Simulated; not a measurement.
## LiBr (001) on Rh(100): work function and capacitance

How does LiBr (001) on Rh(100) act as a gate dielectric or work-function layer?

Main program and level: unnamed code; plane-wave DFT, PBE-D3(BJ), built-in PAW.

## Step 1: Set-up

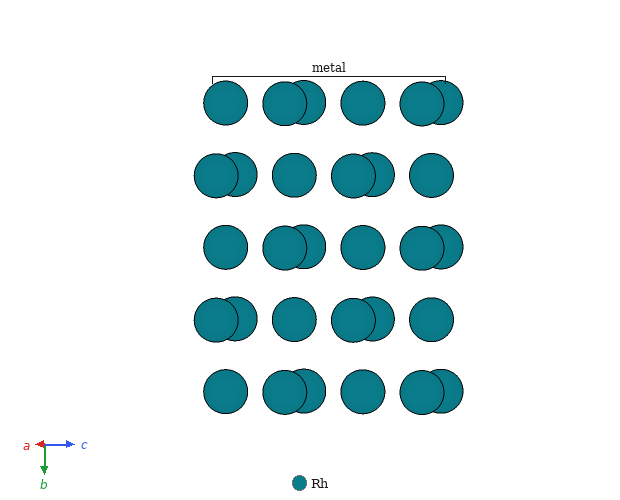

Start, viewed from the side, with the c axis across the page; rhodium blue. 1×2×1 cells are drawn. Some periodic images of atoms are drawn too.

The cell holds 8 atoms: 8 Rh. Cell: a = 3.889 Å, b = 3.889 Å, c = 23.595 Å, α = 90.0°, β = 90.0°, γ = 90.0°. Vacuum lies along c.

## Step 2: The bare metal

The metal alone, strained to the film's lattice, gives the work function from which the change is counted. The dipole correction removes the false field that a one-sided slab makes across the periodic vacuum, so each face gets a flat vacuum level of its own.

Contents of input.yaml:

```yaml
crystal:
  lattice:
    - [3.8890873, 0.0, 0.0]
    - [0.0, 3.8890873, 0.0]
    - [0.0, 0.0, 23.5953026092]
  atoms:
    - { symbol: Rh, position: [0.0, 0.5, 0.3814318532] }
    - { symbol: Rh, position: [0.5, 0.0, 0.3814318532] }
    - { symbol: Rh, position: [0.0, 0.0, 0.4604772844] }
    - { symbol: Rh, position: [0.5, 0.5, 0.4604772844] }
    - { symbol: Rh, position: [0.0, 0.5, 0.5395227156] }
    - { symbol: Rh, position: [0.5, 0.0, 0.5395227156] }
    - { symbol: Rh, position: [0.0, 0.0, 0.6185681468] }
    - { symbol: Rh, position: [0.5, 0.5, 0.6185681468] }
kpoints:
  mp_grid: { grid: [10, 10, 1] }
hamiltonian:
  xc: pbe
  dispersion: d3bj
scf:
  occupations: { method: fermi_dirac, width: 0.1 }
  convergence: { dr2_threshold: 1.0e-09 }
efield:
  axis: 3
  dipole_correction: true
  ramp_position: 0.97
  ramp_width: 0.06
relax:
  f_tol: 0.01
  max_steps: 90
  constraints: [{ sites: [0, 1, 2, 3] }]
output:
  write_potential: true
  write_density: true
  volumetric_format: npy
```

The run is started by

```bash
dft run input.yaml --threads 4 --pin off --max-ram 12288MiB --backend cpu --events-out ev --progress --plain --runs-dir out
```

Numbers of over 12 decimals in the logs are rounded to 6 here.

The program printed:

```text
Engine: dft, aarch64-unknown-linux-gnu
Pseudopotentials: kind: paw
Pseudopotential: Rh, paw, valence charge 17, recommended cutoff 420 eV (normal), Rh.paw
Functional definition: PBE
  parameter kappa = 0.804
  parameter beta = 0.066725
  exchange = pbe_x(kappa = kappa, mu = beta*pi^2/3)
  correlation = pbe_c(beta = beta)
Crystal: 8 atoms, lattice volume = 356.879 Å³
Basis set: ecut = 420 eV, 7055 PW (Γ), exchange–correlation on 54×54×320 points (8 copies of the dense FFT grid, shifted against one another)
Bands: 82, of which v1, the nominal top of the filled ones, is band 68 counted from 1 (67 counted from 0)
Symmetry: 16 space group operations
k-points: 21 of 100
Non-local potential: Rh, projectors of the file, l = 0: 3, l = 1: 2, l = 2: 2, l = 3: 1
PAW form: soft (Blöchl's): semilocal exchange-correlation on the pseudo side does not see the compensation charge
PAW one-centre angular grid: Rh, 590 points (default); XC on 64 Gauss nodes
Initial density: superposition of atomic densities (neutral atoms: chi_scale 0, normalization atom), corrected by the library's trained network
Initial wavefunctions: pseudopotential atomic-orbital guess
Functional: x = pbe(κ = 0.804, μ = 0.219515), c = pbe(β = 0.066725)
SCF iter   1: F=—  HF=-51222.130854 eV  |F-HF|=—  |Δ(HF+E_count)|=         —  Δρ=4.53e-3  dr2=2.07e-1  ethr=1.77e-3  p=0.000 e·Å  D=4.64e-14 V/Å  ΔV_dip=-0.00 eV  dr2_dipole=9.54e-7  V_vac-E_F(+/−)=4.76/4.76 eV  ⟨swp⟩=8.0  Hψ=7376  notcnv=0  defer=8
efield: sawtooth ramp at fractional position 0.9700 (set: `efield.ramp_position`, or a place that a band, a saddle search or an elastic batch's reference lends), width 0.0600; the density the first Hamiltonian is built on has a dipole p = 0.000 e·Å; the dipole correction subtracts the counter field D = 4.64e-14 V/Å, which shifts the + side's vacuum level by -0.00 eV against the − side's; the planar-averaged density in the ramp window peaks in size at 1.2e-5 e/Å³
preconditioner: auto → LDOS  [metal: Δε(μ)=0.013 eV  Ē_g=4.984 eV  σ=0.100 eV  W_gap=0.03  n_scr=80 (ndim 8)  ℏωp=16.7 eV  f_vac=0.616  D(μ)=15.93/eV (n_scr^D=140)  β→1.0]
SCF iter   2: F=—  HF=-51222.132558 eV  |F-HF|=—  |Δ(HF+E_count)|=   1.70e-3  Δρ=3.75e-3  dr2=4.80e-2  ethr=1.52e-4  p=-0.000 e·Å  D=-5.84e-5 V/Å  ΔV_dip=0.00 eV  dr2_dipole=4.50e-7  V_vac-E_F(+/−)=5.05/5.05 eV  ⟨swp⟩=2.5  Hψ=3085  notcnv=0  defer=24
SCF iter   3: F=—  HF=-51222.125772 eV  |F-HF|=—  |Δ(HF+E_count)|=   6.79e-3  Δρ=8.92e-4  dr2=9.85e-3  ethr=3.53e-5  p=-0.000 e·Å  D=-8.89e-7 V/Å  ΔV_dip=0.00 eV  dr2_dipole=1.61e-7  V_vac-E_F(+/−)=5.00/5.00 eV  ⟨swp⟩=2.0  Hψ=2619  notcnv=0  defer=24
SCF iter   4: F=—  HF=-51222.125212 eV  |F-HF|=—  |Δ(HF+E_count)|=   5.60e-4  Δρ=4.08e-4  dr2=7.24e-4  ethr=7.24e-6  p=-0.000 e·Å  D=-7.96e-6 V/Å  ΔV_dip=0.00 eV  dr2_dipole=6.36e-14  V_vac-E_F(+/−)=5.03/5.03 eV  ⟨swp⟩=2.1  Hψ=2510  notcnv=0  defer=24
SCF iter   5: F=—  HF=-51222.125196 eV  |F-HF|=—  |Δ(HF+E_count)|=   1.58e-5  Δρ=8.03e-5  dr2=8.08e-5  ethr=5.32e-7  p=-0.000 e·Å  D=-3.74e-6 V/Å  ΔV_dip=0.00 eV  dr2_dipole=3.91e-9  V_vac-E_F(+/−)=5.05/5.05 eV  ⟨swp⟩=2.1  Hψ=2357  notcnv=0  defer=24
SCF iter   6: F=—  HF=-51222.125213 eV  |F-HF|=—  |Δ(HF+E_count)|=   1.66e-5  Δρ=2.22e-5  dr2=2.50e-6  ethr=5.94e-8  p=-0.000 e·Å  D=-1.54e-6 V/Å  ΔV_dip=0.00 eV  dr2_dipole=1.88e-10  V_vac-E_F(+/−)=5.05/5.05 eV  ⟨swp⟩=2.3  Hψ=2389  notcnv=0  defer=24
SCF iter   7: F=—  HF=-51222.124283 eV  |F-HF|=—  |Δ(HF+E_count)|=   9.31e-4  Δρ=8.83e-6  dr2=4.73e-7  ethr=1.84e-9  p=-0.000 e·Å  D=-3.78e-7 V/Å  ΔV_dip=0.00 eV  dr2_dipole=1.35e-11  V_vac-E_F(+/−)=5.05/5.05 eV  ⟨swp⟩=2.4  Hψ=3031  notcnv=0  defer=24
SCF iter   8: F=—  HF=-51222.124283 eV  |F-HF|=—  |Δ(HF+E_count)|=   2.43e-7  Δρ=4.00e-6  dr2=4.76e-8  ethr=3.48e-10  p=-0.000 e·Å  D=-3.83e-7 V/Å  ΔV_dip=0.00 eV  dr2_dipole=8.44e-13  V_vac-E_F(+/−)=5.06/5.06 eV  ⟨swp⟩=2.1  Hψ=2472  notcnv=0  defer=24
SCF iter   9: F=—  HF=-51222.124283 eV  |F-HF|=—  |Δ(HF+E_count)|=   9.71e-8  Δρ=1.01e-6  dr2=4.82e-9  ethr=3.50e-11  p=0.000 e·Å  D=5.79e-8 V/Å  ΔV_dip=-0.00 eV  dr2_dipole=1.09e-12  V_vac-E_F(+/−)=5.06/5.06 eV  ⟨swp⟩=2.3  Hψ=2805  notcnv=0  defer=24
SCF iter  10: F=-51222.124283 eV  HF=-51222.124283 eV  |F-HF|=7.87e-9  |Δ(HF+E_count)|=   4.96e-8  Δρ=3.95e-7  dr2=5.16e-10  ethr=1.00e-12  p=-0.000 e·Å  D=-6.32e-8 V/Å  ΔV_dip=0.00 eV  dr2_dipole=1.55e-12  V_vac-E_F(+/−)=5.06/5.06 eV  ⟨swp⟩=9.0  Hψ=11436  notcnv=0
SCF 1 converged in 10 iterations: F = -51222.124283 eV  dr2 = 5.16e-10
  greatest PAW one-centre occupation: 1.000 electrons in one spin orbital (limit 2), on the Rh atom at site 3 (counted from 0), in its partial waves of l = 0
relax step   1: F+E_penalty+E_count = -51222.12428297 eV  Δ(F+E_penalty+E_count) = +0.000e0 eV  max|allowed force component| = 4.954e-1 eV/Å  Δτ_max = 0.0000 Å  (10 SCF iters, accepted)
Initial density: handed on by an earlier stage of this run
Initial wavefunctions: those handed on with the density
iter 1 solved again at ethr=1.69e-3 eV; its pass at ethr=3.10e-3 eV (dr2=2.29e0 eV) is discarded
SCF iter   1: F=—  HF=-51222.187166 eV  |F-HF|=—  |Δ(HF+E_count)|=         —  Δρ=1.02e-2  dr2=2.03e0  ethr=1.69e-3  p=-0.000 e·Å  D=-1.07e-6 V/Å  ΔV_dip=0.00 eV  dr2_dipole=5.55e-1  V_vac-E_F(+/−)=5.03/5.03 eV  ⟨swp⟩=1.1  Hψ=5791  notcnv=0  defer=26
efield: sawtooth ramp at fractional position 0.9700 (set: `efield.ramp_position`, or a place that a band, a saddle search or an elastic batch's reference lends), width 0.0600; the density the first Hamiltonian is built on has a dipole p = -0.000 e·Å; the dipole correction subtracts the counter field D = -1.07e-6 V/Å, which shifts the + side's vacuum level by +0.00 eV against the − side's; the planar-averaged density in the ramp window peaks in size at 1.4e-5 e/Å³
preconditioner: auto → LDOS  [metal: Δε(μ)=0.002 eV  Ē_g=5.119 eV  σ=0.100 eV  W_gap=0.00  n_scr=80 (ndim 8)  ℏωp=16.7 eV  f_vac=0.620  D(μ)=16.09/eV (n_scr^D=140)  β→1.0]
SCF iter   2: F=—  HF=-51222.160192 eV  |F-HF|=—  |Δ(HF+E_count)|=   2.70e-2  Δρ=4.13e-3  dr2=1.38e-1  ethr=1.49e-3  p=-0.003 e·Å  D=-1.42e-3 V/Å  ΔV_dip=0.03 eV  dr2_dipole=3.75e-2  V_vac-E_F(+/−)=5.10/5.07 eV  ⟨swp⟩=2.0  Hψ=1819  notcnv=0  defer=26
SCF iter   3: F=—  HF=-51222.151354 eV  |F-HF|=—  |Δ(HF+E_count)|=   8.84e-3  Δρ=2.26e-3  dr2=1.67e-2  ethr=1.01e-4  p=0.002 e·Å  D=1.23e-3 V/Å  ΔV_dip=-0.03 eV  dr2_dipole=8.69e-5  V_vac-E_F(+/−)=5.03/5.06 eV  ⟨swp⟩=2.1  Hψ=2830  notcnv=0  defer=26
[...]
SCF iter   8: F=—  HF=-51222.159832 eV  |F-HF|=—  |Δ(HF+E_count)|=   2.45e-6  Δρ=3.46e-6  dr2=9.57e-8  ethr=3.36e-10  p=-0.001 e·Å  D=-3.64e-4 V/Å  ΔV_dip=0.01 eV  dr2_dipole=1.70e-8  V_vac-E_F(+/−)=5.07/5.07 eV  ⟨swp⟩=2.1  Hψ=2558  notcnv=0  defer=27
SCF iter   9: F=—  HF=-51222.159833 eV  |F-HF|=—  |Δ(HF+E_count)|=   3.91e-7  Δρ=1.19e-6  dr2=1.69e-8  ethr=7.03e-11  p=-0.001 e·Å  D=-3.64e-4 V/Å  ΔV_dip=0.01 eV  dr2_dipole=1.49e-10  V_vac-E_F(+/−)=5.07/5.07 eV  ⟨swp⟩=1.9  Hψ=2157  notcnv=0  defer=27
SCF iter  10: F=—  HF=-51222.159833 eV  |F-HF|=—  |Δ(HF+E_count)|=   3.27e-8  Δρ=4.49e-7  dr2=1.13e-9  ethr=1.24e-11  p=-0.001 e·Å  D=-3.63e-4 V/Å  ΔV_dip=0.01 eV  dr2_dipole=1.05e-11  V_vac-E_F(+/−)=5.07/5.07 eV  ⟨swp⟩=2.2  Hψ=2532  notcnv=0  defer=27
SCF iter  11: F=-51222.159833 eV  HF=-51222.159833 eV  |F-HF|=3.19e-9  |Δ(HF+E_count)|=   1.14e-8  Δρ=1.73e-7  dr2=1.48e-10  ethr=1.00e-12  p=-0.001 e·Å  D=-3.63e-4 V/Å  ΔV_dip=0.01 eV  dr2_dipole=5.34e-12  V_vac-E_F(+/−)=5.07/5.07 eV  ⟨swp⟩=8.3  Hψ=10401  notcnv=0
SCF 3 converged in 11 iterations: F = -51222.159833 eV  dr2 = 1.48e-10
relax step   3: F+E_penalty+E_count = -51222.15983256 eV  Δ(F+E_penalty+E_count) = -1.195e-2 eV  max|allowed force component| = 1.113e-2 eV/Å  Δτ_max = 0.0469 Å  (11 SCF iters, accepted)
SCF iter   1: F=—  HF=-51222.160769 eV  |F-HF|=—  |Δ(HF+E_count)|=         —  Δρ=7.39e-5  dr2=7.91e-5  ethr=6.38e-7  p=-0.001 e·Å  D=-3.63e-4 V/Å  ΔV_dip=0.01 eV  dr2_dipole=2.16e-5  V_vac-E_F(+/−)=5.07/5.07 eV  ⟨swp⟩=2.0  Hψ=2349  notcnv=0  defer=27
efield: sawtooth ramp at fractional position 0.9700 (set: `efield.ramp_position`, or a place that a band, a saddle search or an elastic batch's reference lends), width 0.0600; the density the first Hamiltonian is built on has a dipole p = -0.001 e·Å; the dipole correction subtracts the counter field D = -3.63e-4 V/Å, which shifts the + side's vacuum level by +0.01 eV against the − side's; the planar-averaged density in the ramp window peaks in size at 1.1e-5 e/Å³
preconditioner: auto → LDOS  [metal: Δε(μ)=0.011 eV  Ē_g=5.090 eV  σ=0.100 eV  W_gap=0.03  n_scr=80 (ndim 8)  ℏωp=16.7 eV  f_vac=0.618  D(μ)=16.03/eV (n_scr^D=140)  β→1.0]
SCF iter   2: F=—  HF=-51222.160782 eV  |F-HF|=—  |Δ(HF+E_count)|=   1.30e-5  Δρ=2.56e-5  dr2=3.11e-6  ethr=5.82e-8  p=-0.001 e·Å  D=-3.54e-4 V/Å  ΔV_dip=0.01 eV  dr2_dipole=6.59e-7  V_vac-E_F(+/−)=5.07/5.06 eV  ⟨swp⟩=1.2  Hψ=2000  notcnv=0  defer=27
SCF iter   3: F=—  HF=-51222.159845 eV  |F-HF|=—  |Δ(HF+E_count)|=   9.38e-4  Δρ=1.87e-5  dr2=9.63e-7  ethr=2.29e-9  p=-0.001 e·Å  D=-3.64e-4 V/Å  ΔV_dip=0.01 eV  dr2_dipole=8.12e-9  V_vac-E_F(+/−)=5.07/5.07 eV  ⟨swp⟩=3.1  Hψ=3660  notcnv=0  defer=27
SCF iter   4: F=—  HF=-51222.159845 eV  |F-HF|=—  |Δ(HF+E_count)|=   1.38e-7  Δρ=2.46e-6  dr2=5.08e-8  ethr=7.08e-10  p=-0.001 e·Å  D=-3.55e-4 V/Å  ΔV_dip=0.01 eV  dr2_dipole=3.53e-10  V_vac-E_F(+/−)=5.07/5.06 eV  ⟨swp⟩=2.0  Hψ=2467  notcnv=0  defer=27
SCF iter   5: F=—  HF=-51222.159845 eV  |F-HF|=—  |Δ(HF+E_count)|=   1.14e-7  Δρ=1.36e-6  dr2=9.79e-9  ethr=3.73e-11  p=-0.001 e·Å  D=-3.54e-4 V/Å  ΔV_dip=0.01 eV  dr2_dipole=2.51e-10  V_vac-E_F(+/−)=5.07/5.06 eV  ⟨swp⟩=3.0  Hψ=2854  notcnv=0  defer=27
SCF iter   6: F=—  HF=-51222.159845 eV  |F-HF|=—  |Δ(HF+E_count)|=   5.07e-8  Δρ=5.43e-7  dr2=2.12e-9  ethr=7.20e-12  p=-0.001 e·Å  D=-3.52e-4 V/Å  ΔV_dip=0.01 eV  dr2_dipole=1.47e-11  V_vac-E_F(+/−)=5.07/5.06 eV  ⟨swp⟩=1.7  Hψ=2031  notcnv=0  defer=27
SCF iter   7: F=-51222.159845 eV  HF=-51222.159845 eV  |F-HF|=7.62e-9  |Δ(HF+E_count)|=   9.30e-9  Δρ=1.43e-7  dr2=9.16e-11  ethr=1.00e-12  p=-0.001 e·Å  D=-3.52e-4 V/Å  ΔV_dip=0.01 eV  dr2_dipole=9.32e-13  V_vac-E_F(+/−)=5.07/5.06 eV  ⟨swp⟩=8.0  Hψ=10184  notcnv=0
SCF 4 converged in 7 iterations: F = -51222.159845 eV  dr2 = 9.16e-11
relax step   4: F+E_penalty+E_count = -51222.15984479 eV  Δ(F+E_penalty+E_count) = -1.223e-5 eV  max|allowed force component| = 4.411e-4 eV/Å  Δτ_max = 0.0007 Å  (7 SCF iters, accepted)
NSCF: frozen V_eff on 21 k-points
the band table was solved once a step of the walk had ended and its energy, with any forces and stress, was formed, with the checks that follow a solve (8662 applications of the Hamiltonian). They found nothing against the state; the energy, forces and stress were not computed again (output.eigenvalues in the input reference)
WARN: The output density's exchange-correlation potential varies sharply where the density is thin. Do not read a vacuum level from v_tot or v_xc, or from such a field of the output density. On a cell that repeats whose density bears no net charge and no dipole along the vacuum's axis use v_es (v_loc + v_h of the components); under efield.dipole_correction with no amplitude use v_es + v_field, which holds any externa [...]
SCF converged after 7 iterations
Free energy (F): -51222.159845 eV
Harris-Foulkes:  -51222.159845 eV  (|F-HF|=7.62e-9)
Internal energy: -51221.641395 eV  (E = F + TS)
E sigma→0 (E₀):  -51221.900620 eV
Entropy (-TS):   -0.518449 eV (-64.806 meV/atom)
Fermi energy:    3.391817 eV
Dipole field:    D = -0.000352 V/Å  (p = -0.000695 e·Å, saw-weighted, corrected)
Work function:   Φ+ = 5.0732 eV   Φ− = 5.0649 eV
Levels:          The Fermi level and band energies are counted from a zero that moves with the ramp; work functions are not
--- Per-component energies (eV) ---
  E_band       = -3204.460390
  E_kinetic    = 4574.256942
  E_local      = -221598.487112  (includes V_loc(G=0)·N_el)
  E_nonlocal   = 2846.695922
  E_hartree    = 107681.137434
  E_xc         = -1765.414879
  E_vxc        = -2214.921547  (∫ρ·V_xc dr)
  E_paw        = -28698.751236  (= ΣΔE_a)
  E_vpaw       = -2174.285269  (= ΣTr[D̂ρ^β])
  E_aug_tail   = 0.006969  (compensation charges beyond the density's cutoff)
  E_efield     = 0.000000  (sawtooth field / dipole correction)
  E_vefield    = -0.000652  (∫n·V_field dr)
  E_ewald      = 85742.423352
  E_disp       = -3.508787  (pairwise vdW)
  E_smearing   = -0.518449  (= −TS)
  E_closure    = 0.000000  (closes the sum)
  Σ components = -51222.159845   (vs F -51222.159845, Δ=0.00e0)
--- Forces (eV/Å), atoms counted from 1 ---
  atom   1  Rh     0.00000000     0.00000000     0.50310283
  atom   2  Rh     0.00000000    -0.00000000     0.50310283
  atom   3  Rh    -0.00000000    -0.00000000    -0.50280913
  atom   4  Rh    -0.00000000    -0.00000000    -0.50280913
  atom   5  Rh    -0.00000000    -0.00000000    -0.00044114
  atom   6  Rh    -0.00000000    -0.00000000    -0.00044114
  atom   7  Rh     0.00000000    -0.00000000     0.00014992
  atom   8  Rh     0.00000000    -0.00000000     0.00014992
  max |Σ_I F_I| component: 4.98e-6 eV/Å
--- Band table (eV; the first three rows and the last of 21) ---
  k-point 0: bands = [... 64 lower, 3.5405, 3.6914, 3.6942, 3.7530, 3.9821, 4.0724, 4.1271, 4.1271, ... 10 higher]
  k-point 1: bands = [... 64 lower, 3.4560, 3.5416, 3.5985, 3.6666, 3.8484, 3.8945, 3.9232, 3.9998, ... 10 higher]
  k-point 2: bands = [... 64 lower, 3.1900, 3.2327, 3.2435, 3.3425, 3.5820, 3.6164, 3.6668, 4.0108, ... 10 higher]
  k-point 20: bands = [... 64 lower, 3.1372, 3.1372, 3.1886, 3.1886, 3.9235, 3.9235, 3.9377, 3.9377, ... 10 higher]
--- Relaxed structure (4 steps of the walk, 4 accepted, 0 SCFs on fresh bases) ---
  F+E_penalty+E_count = -51222.15984479 eV   max|allowed force component| = 4.411e-4 eV/Å
  atoms:
    - { symbol: Rh, position: [0.0, 0.5, 0.381432] }
    - { symbol: Rh, position: [0.5, 0.0, 0.381432] }
    - { symbol: Rh, position: [0.0, 0.0, 0.460477] }
    - { symbol: Rh, position: [0.5, 0.5, 0.460477] }
    - { symbol: Rh, position: [3.8953567001946373e-19, 0.5, 0.539853] }
    - { symbol: Rh, position: [0.5, 0, 0.539853] }
    - { symbol: Rh, position: [-3.1093623762181737e-18, 0, 0.615930] }
    - { symbol: Rh, position: [0.5, 0.5, 0.615930] }
```

It took 62 s on 4 threads of Arm Neoverse V1, shared host; peak memory 1.1 GiB.

Relaxation path:

```csv
step,energy less that of the first step (eV),largest force component (eV/Å)
1,0.0000,0.4954
2,-0.0236,0.2924
3,-0.0356,0.0111
4,-0.0356,0.0004
```

The run keeps the 16 symmetry operations that it works with, so distortions that break them were not tested.

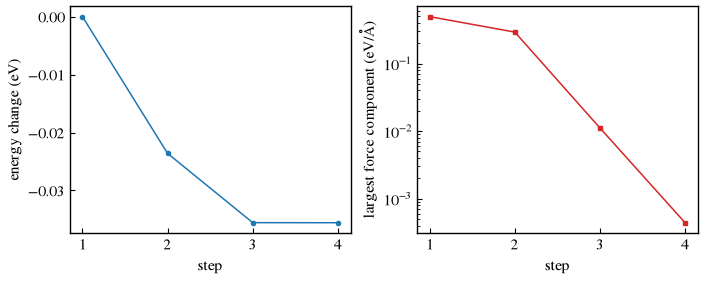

Energy and largest force along the relaxation.

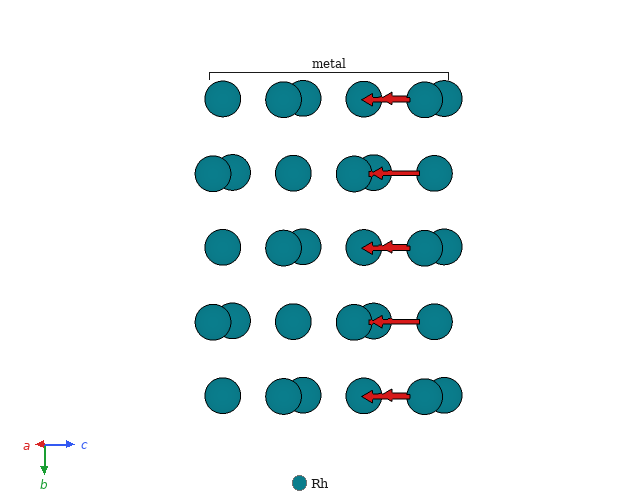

Displacements in the relaxation, exaggerated; the longest in the cell stands for 0.06 Å. 1×2×1 cells are drawn. Some periodic images of atoms are drawn too.

The atoms that moved most (Å):

```csv
atom,dx,dy,dz,length
Rh7,0.000,0.000,-0.062,0.062
Rh8,0.000,0.000,-0.062,0.062
Rh5,0.000,0.000,0.008,0.008
Rh6,0.000,0.000,0.008,0.008
```

Numbers from this step:

```
energy at zero smearing   : -51221.9006 eV
work function, upper face : 5.073 eV
dipole along the normal   : -6.95e-4 e·Å
```

Running mean over 1.865 and then 2.75 Å of the planar mean; the ramp of the sawtooth is left out. Electron's electrostatic potential energy less the Fermi level against z:

```csv
z (Å),electron's electrostatic potential energy less the Fermi level (eV)
4,5.06
6,4.82
8,-3.49
10,-12.3
12,-12.8
14,-12.0
16,-0.641
18,5.00
20,5.07
```

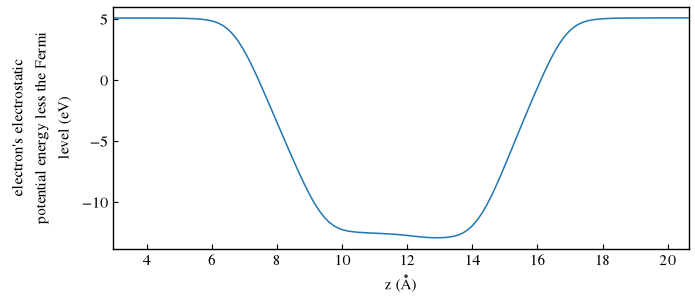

Electron's electrostatic potential energy less the Fermi level against z.

The relaxation took 4 steps and lowered the energy by 0.036 eV; the largest force on the free atoms ends at 4.4e-4 eV/Å.

The work function of the upper face is 5.07 eV.

[end of part 1 of 5]

[Logs are printed without paths, hosts, clocks, repeated set-up lines and the standing remarks that a program may print on its own settings, such as how far it seeks lower states.]

[Hosts, paths, dates, database ids (printed as entryN), source tags and the programs' standing remarks are cut or masked in the printed files.]

[Maps of the electrostatic potential energy from the program leave out the sawtooth potential of an applied field or a dipole correction, so their vacuum need not be flat; planar profiles and work functions include it.]
